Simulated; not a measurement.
# interstitial Ti in Si: molecular dynamics, part 2 of 3

The plan is to see whether the interstitial stays in its void or moves on. The start is relaxed first. Runs: 170 steps of 2 fs under a Langevin thermostat at 600 K; 200 steps of 3 fs at constant energy, with velocities drawn for 840 K. The host cell (diamond) has 16 atoms; the extra atom is the last.

DFT PBEsol, plane waves, PAW, scalar-relativistic, no spin polarisation.

## 6. The trajectory

One step in 9; energies are changes from step 0; msd is the mean square displacement from the start, the centre of mass held:

```csv
time (fs),T (K),potential energy change (meV/atom),msd Si (Å²),msd Ti (Å²)
0.0,565,0.0,0.000,0.000
18.0,600,35.8,0.007,0.003
36.0,541,59.0,0.017,0.014
54.0,774,72.3,0.019,0.011
72.0,475,84.7,0.029,0.005
90.0,737,67.6,0.031,0.004
108.0,629,58.6,0.046,0.016
126.0,586,110.5,0.060,0.035
144.0,623,84.1,0.070,0.032
162.0,511,97.5,0.078,0.031
180.0,724,73.5,0.079,0.027
198.0,616,63.9,0.064,0.020
216.0,495,59.0,0.065,0.036
234.0,501,50.8,0.065,0.024
252.0,549,67.8,0.066,0.008
270.0,679,61.4,0.075,0.013
288.0,647,82.0,0.079,0.054
306.0,552,92.2,0.084,0.099
324.0,632,92.5,0.084,0.106
340.0,436,89.3,0.090,0.051
```

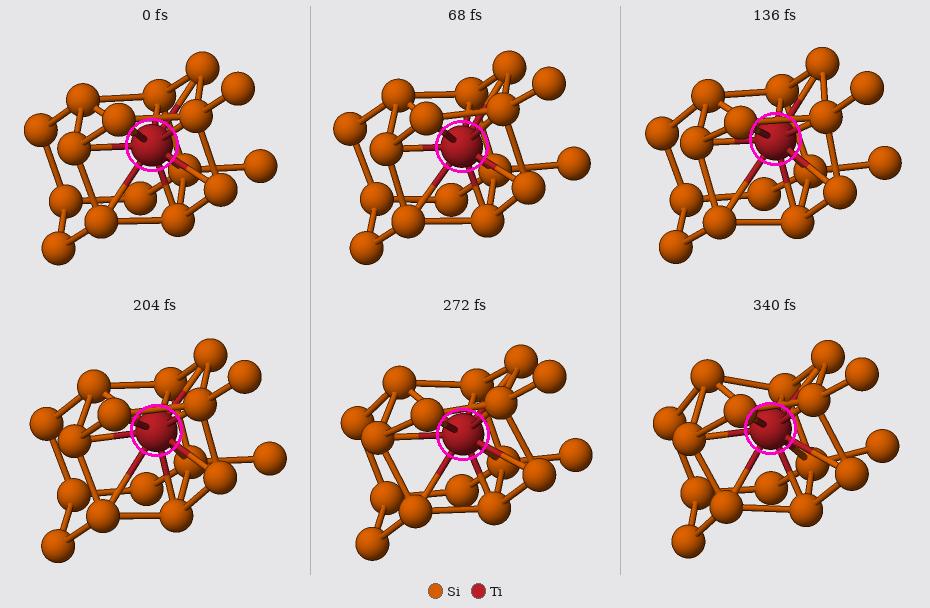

Six frames of the run, seen slightly off an axis. Each atom of the cell is drawn once, at one copy chosen for all pictures, so bonds across the cell's faces may be missing. Atoms are followed across the cell's faces. Sticks are the contacts of the first frame, kept unless stretched by 40 %.

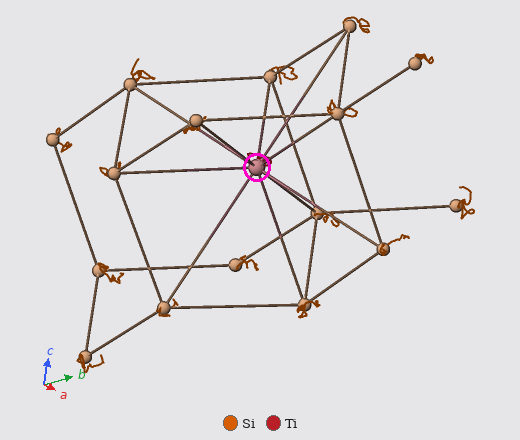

The track of every atom over the whole run, drawn from its starting place (pale balls).

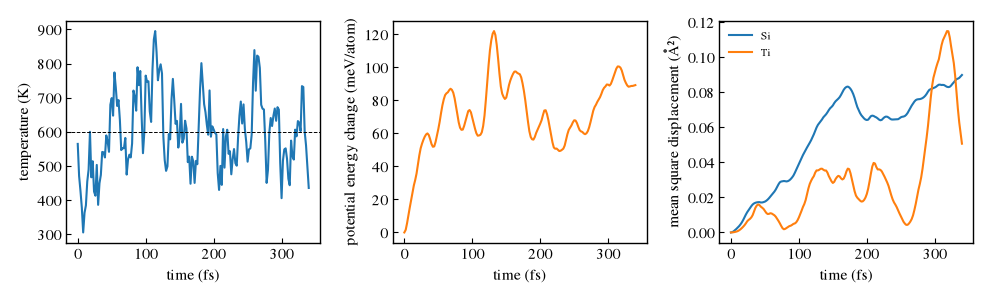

Time series of the run, each on its own scale. The dashed line is the set temperature.

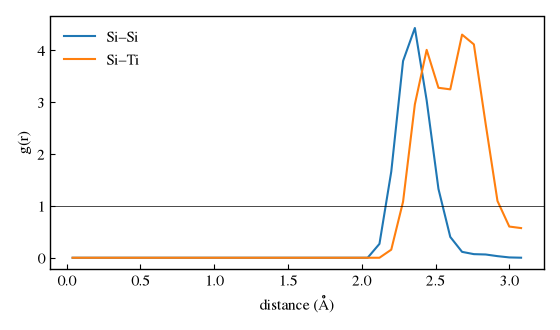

Pair distribution functions over the second half of the run, in bins of 0.08 Å, lightly smoothed, out to 3.1 Å.

First peaks of g(r) (not always the tallest), and, where a minimum follows, the mean number of second-named atoms round a first-named one up to the next minimum:

```
 pair  peak (Å)  height  minimum (Å)  neighbours
Si–Si      2.36     4.4            -           -
Si–Ti      2.44     4.0            -           -
```

## 7. Frames from the trajectory

Positions (Å) and forces (eV/Å):

```xyz
17
Lattice="0.000 5.430 5.430 5.430 0.000 5.430 5.430 5.430 0.000" Properties=species:S:1:pos:R:3:forces:R:3 pbc="T T T" time_fs=56.0 T=730 dE=1.3091
Si   -0.006   -0.164   -0.142   -0.880    0.899   -0.686
Si    1.353    1.291    1.264   -0.548    0.547   -0.275
Si    2.608    2.684   -0.118    0.490   -1.091   -0.003
Si    3.925    3.946    1.211    0.258    1.163    1.222
Si    2.829    0.207    2.591   -1.821   -2.711   -1.408
Si    4.115    1.200    3.926    1.433    0.877    2.250
Si    5.291    2.752    2.760   -1.028   -0.626   -0.064
Si    6.744    3.950    4.003   -0.195    2.147    0.063
Si   -0.014    2.595    2.649    0.939    1.485   -0.836
Si    1.477    3.921    4.007   -0.183    0.199   -0.777
Si    2.802    5.485    2.761   -0.670   -0.331   -0.874
Si    4.144    6.892    4.037   -0.843   -1.366    1.095
Si    2.780    2.535    5.337   -0.008   -0.039    0.028
Si    4.046    3.970    6.660    0.126    0.085    0.766
Si    5.362    5.397    5.408    0.759    0.475   -0.373
Si    6.701    6.860    6.804    0.359   -1.567    0.067
Ti    6.683    9.458    6.778    1.814   -0.146   -0.196
17
Lattice="0.000 5.430 5.430 5.430 0.000 5.430 5.430 5.430 0.000" Properties=species:S:1:pos:R:3:forces:R:3 pbc="T T T" time_fs=114.0 T=895 dE=1.0317
Si    0.070   -0.406   -0.264   -0.732    1.000    0.570
Si    1.204    1.142    1.321    1.101    0.067   -0.261
Si    2.579    2.716    0.027    0.202   -0.909    0.395
Si    3.960    4.123    1.343    0.651   -0.933   -1.064
Si    2.796   -0.166    2.855   -0.064    0.691   -0.769
Si    4.181    1.130    4.101    0.860    0.414   -0.756
Si    5.226    2.850    2.792    0.529   -0.980    0.667
Si    6.723    4.166    4.207   -0.165   -1.051   -0.787
Si   -0.027    2.635    2.581   -0.710   -0.025   -0.361
Si    1.474    3.803    3.844    0.754    0.223   -0.254
Si    2.840    5.392    2.779   -0.029    0.735    1.372
Si    4.151    6.896    4.154   -0.617   -0.297    0.030
Si    2.825    2.526    5.221   -0.101   -0.105    0.977
Si    4.061    4.062    6.629    0.926   -0.413    0.325
Si    5.513    5.535    5.526   -0.901    0.415    0.085
Si    6.858    6.706    6.994   -0.265    1.035   -0.493
Ti    6.947    9.336    6.748   -1.439    0.134    0.325
17
Lattice="0.000 5.430 5.430 5.430 0.000 5.430 5.430 5.430 0.000" Properties=species:S:1:pos:R:3:forces:R:3 pbc="T T T" time_fs=170.0 T=514 dE=1.6296
Si    0.054   -0.448   -0.272   -0.426    0.537   -0.030
Si    1.413    1.198    1.355   -0.232   -0.704   -0.218
Si    2.552    2.728    0.025    0.137    0.075    0.126
Si    3.869    4.122    1.377    0.835   -0.243    0.064
Si    2.908   -0.289    2.738    0.065    1.488    0.831
Si    4.263    1.072    4.110   -0.986    0.202   -0.445
Si    5.197    2.782    2.949   -0.408    0.750   -0.845
Si    6.671    4.144    4.114    0.119    0.414    0.643
Si   -0.006    2.516    2.674   -0.872   -1.368    0.452
Si    1.558    3.631    3.823    0.434   -0.137    1.683
Si    2.575    5.390    2.896    1.114    1.400   -0.374
Si    4.015    6.778    4.316   -0.349    0.182   -1.622
Si    3.048    2.491    5.505   -1.333   -0.726   -1.223
Si    4.213    3.889    6.754    1.314    1.566   -0.272
Si    5.500    5.677    5.629   -0.357   -1.917   -0.382
Si    6.704    6.942    7.051    1.048   -0.572    0.256
Ti    6.889    9.426    6.650   -0.102   -0.947    1.356
17
Lattice="0.000 5.430 5.430 5.430 0.000 5.430 5.430 5.430 0.000" Properties=species:S:1:pos:R:3:forces:R:3 pbc="T T T" time_fs=226.0 T=476 dE=0.8523
Si   -0.103   -0.530   -0.278    0.244    0.601    0.537
Si    1.055    1.213    1.182    0.427   -0.509    0.200
Si    2.583    2.634    0.077   -0.199   -0.072    0.000
Si    3.938    3.959    1.436   -0.082    0.660   -0.161
Si    2.719    0.060    2.736    0.110   -0.019   -0.604
Si    4.232    1.168    4.009    0.160    0.214    0.401
Si    5.358    2.843    2.842   -0.476   -1.367    0.025
Si    6.785    4.050    4.076    1.163    0.232    0.471
Si   -0.006    2.441    2.857    0.591    0.190    0.373
Si    1.651    3.669    4.113   -0.540   -0.173   -0.414
Si    2.718    5.352    2.919    0.271    0.289   -0.364
Si    4.042    6.720    4.322    0.251   -0.786   -0.141
Si    2.979    2.373    5.585    0.596    0.090   -0.470
Si    4.258    3.859    6.928   -0.195    0.992   -0.385
Si    5.575    5.324    5.510   -1.136    0.589    0.742
Si    6.809    6.756    6.948   -0.023   -0.735    0.255
Ti    6.981    9.405    6.804   -1.163   -0.197   -0.465
17
Lattice="0.000 5.430 5.430 5.430 0.000 5.430 5.430 5.430 0.000" Properties=species:S:1:pos:R:3:forces:R:3 pbc="T T T" time_fs=284.0 T=641 dE=1.3453
Si   -0.110   -0.511   -0.598   -0.227   -0.008    1.994
Si    1.174    1.254    1.278   -0.535   -1.614   -0.564
Si    2.672    2.501    0.123    0.671    0.589   -0.258
Si    4.142    3.862    1.377   -0.438    0.538   -0.416
Si    2.713   -0.023    2.585   -0.192   -0.111    0.362
Si    4.066    1.120    4.016    0.415    1.408   -0.668
Si    5.492    2.790    2.971   -0.271   -1.050    0.527
Si    7.034    4.113    4.265   -0.686    0.206   -0.279
Si   -0.091    2.397    2.797    0.777    0.213    1.020
Si    1.577    3.829    3.871   -0.512   -2.108    0.316
Si    2.849    5.280    2.802    1.109    0.613   -0.863
Si    4.098    6.546    4.340   -0.159    0.234   -0.412
Si    2.899    2.481    5.434   -0.274    0.076    0.228
Si    4.168    3.863    6.997   -0.343    0.572   -1.163
Si    5.520    5.364    5.712   -0.085   -1.372   -0.567
Si    6.824    6.637    7.034    0.546    1.126    0.199
Ti    6.771    9.320    6.606    0.205    0.691    0.544
17
Lattice="0.000 5.430 5.430 5.430 0.000 5.430 5.430 5.430 0.000" Properties=species:S:1:pos:R:3:forces:R:3 pbc="T T T" time_fs=340.0 T=436 dE=1.5179
Si   -0.153   -0.561   -0.488    1.604   -0.396    0.273
Si    1.315    1.252    1.336   -1.569   -1.348    0.116
Si    2.779    2.405    0.153    0.518    0.909   -1.069
Si    4.211    3.826    1.283   -0.347    0.465    0.685
Si    2.821   -0.055    2.508    0.690    0.177    1.256
Si    4.207    1.122    3.973   -0.809    0.697   -0.133
Si    5.457    2.825    3.064    0.242   -0.002   -0.686
Si    7.061    4.053    4.282    0.614   -0.102   -0.702
Si    0.024    2.461    2.894   -0.071    0.681   -1.076
Si    1.770    3.757    3.722   -0.585    0.277    1.027
Si    2.987    5.433    2.574    0.143   -0.611    0.227
Si    4.194    6.523    4.273   -0.264    0.110   -0.271
Si    2.735    2.313    5.414    1.059    0.145   -0.665
Si    4.202    3.836    6.762   -0.367   -1.044    0.480
Si    5.566    5.227    5.581    0.426    0.743    0.466
Si    6.777    6.756    7.059   -0.538   -0.414   -0.538
Ti    6.892    9.409    6.569   -0.746   -0.287    0.610
```

On run 1: Against a set 600 K the second half averages 594 K with a spread of 97 K (in equilibrium 17 atoms would scatter by about 119 K, over a far longer run). The farthest move is 0.70 Å against a mean nearest distance of 2.3 Å: a large displacement, and the run is too short to tell whether atoms leave their places. The interstitial Ti17 strays up to 0.38 Å from where this run began and ends 0.25 Å from it (the host's drift taken out), so it has kept its site.

## 8. Run 2

200 steps of 3 fs at constant energy, with velocities drawn for 840 K, starting from the last frame of an earlier run, with new velocities.

Input file input.yaml:

```yaml
accuracy: low
crystal:
  lattice:
    - [0.0, 5.43, 5.43]
    - [5.43, 0.0, 5.43]
    - [5.43, 5.43, 0.0]
  atoms:
    - { symbol: Si, position: [-0.08250491, -0.00741954, -0.02073997] }
    - { symbol: Si, position: [0.11731315, 0.12880879, 0.11328221] }
    - { symbol: Si, position: [-0.02032005, 0.04852372, 0.46332956] }
    - { symbol: Si, position: [0.08268024, 0.15358113, 0.62188368] }
    - { symbol: Si, position: [-0.03383418, 0.4956912, 0.02374983] }
    - { symbol: Si, position: [0.08181591, 0.64982053, 0.12489472] }
    - { symbol: Si, position: [0.03966493, 0.52453209, 0.48050367] }
    - { symbol: Si, position: [0.11723469, 0.67130437, 0.62909419] }
    - { symbol: Si, position: [0.4908601, 0.0421427, -0.03766355] }
    - { symbol: Si, position: [0.52567201, 0.15982138, 0.16618653] }
    - { symbol: Si, position: [0.46221598, 0.0117314, 0.53838467] }
    - { symbol: Si, position: [0.60793928, 0.17901875, 0.59340221] }
    - { symbol: Si, position: [0.45966114, 0.53734691, -0.03364354] }
    - { symbol: Si, position: [0.58890363, 0.65643497, 0.11747067] }
    - { symbol: Si, position: [0.48268441, 0.54513259, 0.47987642] }
    - { symbol: Si, position: [0.64806295, 0.65200483, 0.59616087] }
    - { symbol: Ti, position: [0.83673298, 0.37311074, 0.89613891] }
basis:
  ecutwfc: 420.0
kpoints:
  mp_grid: { grid: [2, 2, 2] }
hamiltonian:
  xc: pbesol
  pseudopotentials: { kind: paw, paw: { folder: soft_1 } }
scf:
  occupations: { method: fermi_dirac, width: 0.002 }
  lower_state_search: "off"
  max_iter: 85
md:
  timestep: 3.0
  n_steps: 200
  ensemble: nve
  temperature: 840.0
  initial_velocities: maxwell_boltzmann
  seed: 622260
```

Run with:

```console
$ dft run input.yaml --threads 1 --pin off --max-ram 3072MiB --backend cpu --events-out ev --progress --plain --runs-dir out
```

The log of the run, shortened:

```text
Warning: md: disabling space-group detection — thermal motion breaks the input geometry's symmetry, so no spatial operation reduces the k-mesh or symmetrises the density; time reversal is kept, so that k and −k are solved as one point where they differ and the mesh holds both, and exact [...]
Warning: <dir> the record states the generating functional pbe (its physics header spells it `PBE`), which answers neither for hamiltonian.xc's functional nor for the pbesol family's — results may be inconsistent (PPs are generated against a specific XC)
[...]
Warning: RAYON_NUM_THREADS=1 ignored (pool sized by the plan → 1); use --threads N
[...]
Pseudopotentials: kind: paw
[...]
md step     6: t =    18.00 fs  T =   588.8 K  F+E_penalty+E_count = -12413.78659215 eV  E_kin = 1.217706 eV  conserved = -12412.56888614 eV  (9 SCF iters)
[...]
md step    12: t =    36.00 fs  T =   980.0 K  F+E_penalty+E_count = -12414.60233932 eV  E_kin = 2.026710 eV  conserved = -12412.57562961 eV  (8 SCF iters)
[...]
md step    18: t =    54.00 fs  T =   991.0 K  F+E_penalty+E_count = -12414.62485390 eV  E_kin = 2.049496 eV  conserved = -12412.57535769 eV  (7 SCF iters)
[...]
md step    24: t =    72.00 fs  T =   800.3 K  F+E_penalty+E_count = -12414.22620046 eV  E_kin = 1.655125 eV  conserved = -12412.57107548 eV  (6 SCF iters)
md step    25: t =    75.00 fs  T =   848.7 K  F+E_penalty+E_count = -12414.32843107 eV  E_kin = 1.755213 eV  conserved = -12412.57321824 eV  (5 SCF iters)
```

## 9. More of the same log: dynamics from the last frame of the run before

The log, continued, shortened:

```text
md step    26: t =    78.00 fs  T =   889.3 K  F+E_penalty+E_count = -12414.41350940 eV  E_kin = 1.839299 eV  conserved = -12412.57421020 eV  (7 SCF iters)
[...]
md step    44: t =   132.00 fs  T =   644.0 K  F+E_penalty+E_count = -12413.89604160 eV  E_kin = 1.331991 eV  conserved = -12412.56405086 eV  (9 SCF iters)
[...]
  atom   4  Si    -0.60552567    -0.52186627    -0.00392295
  atom   5  Si     0.86156542    -0.41039273     0.61744398
  atom   6  Si     1.19040242     1.02301894     0.92650801
  atom   7  Si     0.04034370     0.38116945    -0.17121841
  atom   8  Si    -0.24806112    -0.27612025    -0.63278590
[...]
--- MD trajectory: 200 steps, t = 0.0 → 600.0 fs ---
  final state: T = 785.2 K   F+E_penalty+E_count = -12414.19618072 eV   E_kin = 1.623868 eV
  conserved energy: peak-to-peak 2.149e-2 eV (1.264e-3 eV/atom) over 600.0 fs
```

Run time: 17 min. Hardware: 1 thread of Arm Neoverse V2, shared host; peak memory 0.61 GiB.

## 10. The trajectory

The trajectory, every 8 steps (energies from step 0); msd is the mean square displacement from the start, the centre of mass held:

```
time (fs)  T (K)  potential energy change (meV/atom)  total energy change (meV/atom)  msd Si (Å²)  msd Ti (Å²)
      0.0    840                                 0.0                            0.00        0.000        0.000
     24.0    586                                31.5                            0.52        0.030        0.004
     48.0   1141                               -36.7                           -0.10        0.071        0.059
     72.0    800                                 5.1                            0.31        0.138        0.141
     96.0    784                                 7.0                            0.29        0.208        0.094
    120.0    917                                -9.3                            0.04        0.271        0.039
    144.0    675                                20.4                            0.33        0.333        0.037
    168.0    502                                41.8                            0.73        0.371        0.114
    192.0    808                                 4.3                            0.43        0.358        0.207
    216.0    492                                43.1                            0.82        0.343        0.127
    240.0    790                                 6.4                            0.40        0.312        0.047
    264.0    915                                -9.0                            0.13        0.274        0.032
    288.0    576                                33.0                            0.88        0.228        0.041
    312.0    863                                -2.4                            0.36        0.170        0.072
    336.0    758                                10.2                            0.27        0.145        0.038
    360.0    751                                11.4                            0.60        0.122        0.026
    384.0    868                                -3.0                            0.45        0.094        0.029
    408.0    803                                 5.1                            0.53        0.079        0.032
    432.0    830                                 1.7                            0.47        0.087        0.030
    456.0    841                                 0.1                            0.20        0.118        0.029
    480.0    715                                15.7                            0.48        0.139        0.045
    504.0    662                                22.2                            0.63        0.130        0.108
    528.0    710                                16.4                            0.64        0.121        0.114
    552.0    788                                 6.6                            0.35        0.128        0.067
    576.0    850                                -1.1                            0.10        0.122        0.061
    600.0    785                                 6.9                            0.23        0.101        0.157
```

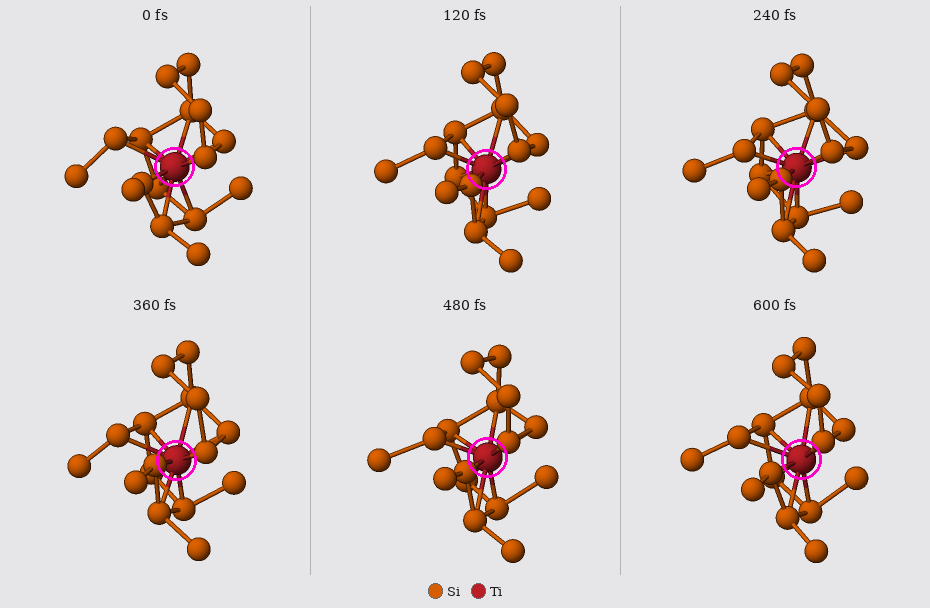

Six frames of the run, seen from a free direction. Each atom of the cell is drawn once, at one copy chosen for all pictures, so bonds across the cell's faces may be missing. Atoms are followed across the cell's faces. Sticks are the contacts of the first frame, kept unless stretched by 40 %.

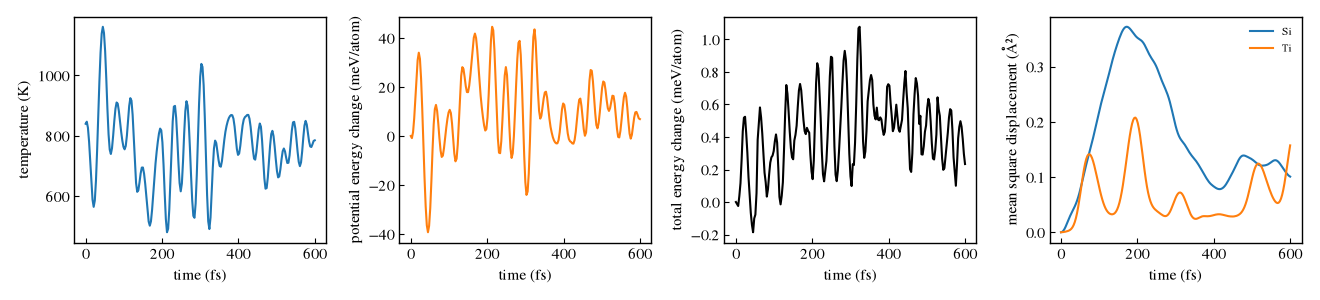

Time series of the run, each on its own scale.

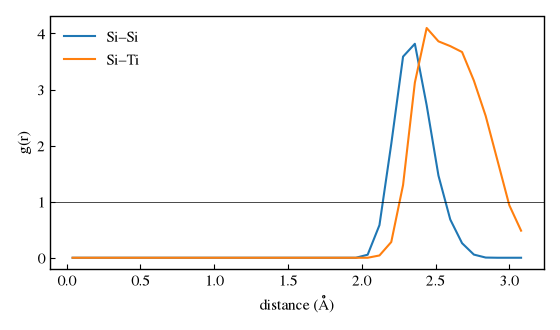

Pair distribution functions over the second half of the run, in bins of 0.08 Å, lightly smoothed, out to 3.1 Å.

First peaks of g(r) (not always the tallest), and, where a minimum follows, the mean number of second-named atoms round a first-named one up to the next minimum:

```
 pair  peak (Å)  height  minimum (Å)  neighbours
Si–Si      2.36     3.8            -           -
Si–Ti      2.44     4.1            -           -
```

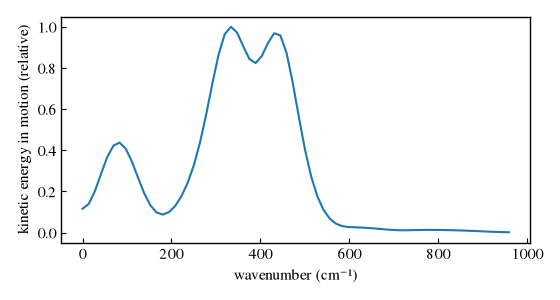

Power spectrum of the mass-weighted velocities; a run of 600 fs resolves no finer than about 110 cm⁻¹.

Maxima of the velocity power spectrum (cm⁻¹, relative height; resolution about 110 cm⁻¹): 80 (44), 330 (100), 430 (97).

[end of part 2 of 3]
